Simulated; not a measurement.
# Atoms in HgO

HgO in the cubic space group Pm3̄m, with a = 2.963 Å. This is the relaxed structure, by PBEsol.

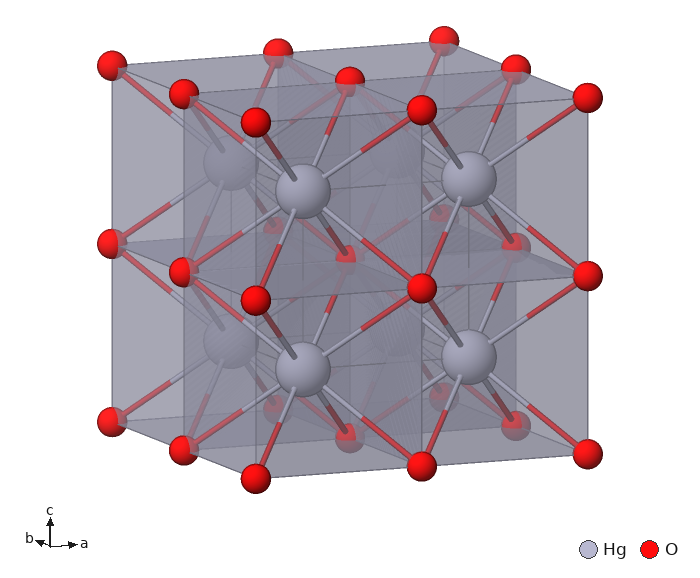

The Hg atoms sit inside the shaded polyhedra. The frame is the conventional cell. Atoms beyond the cell are drawn where they complete the neighbours of those inside.

Around each Hg lie eight O, at the corners of a regular cube, 2.57 Å away. The HgO₈ cubes share faces, edges and corners with one another. Each O is bound to eight Hg. Taken together, the bonds run through the whole crystal in three dimensions.

With 1 formula unit in a cell of 26.0 Å³ the density is 13.83 g/cm³. The structure was constructed for the calculation and doesn't come from an experiment.

Cost of the run (cell relaxation, PBEsol, HgO, 2 atoms, k-mesh 16×16×16, cutoff 420 eV): 4 s of wall time on 4 threads of Arm Neoverse V1, shared host.
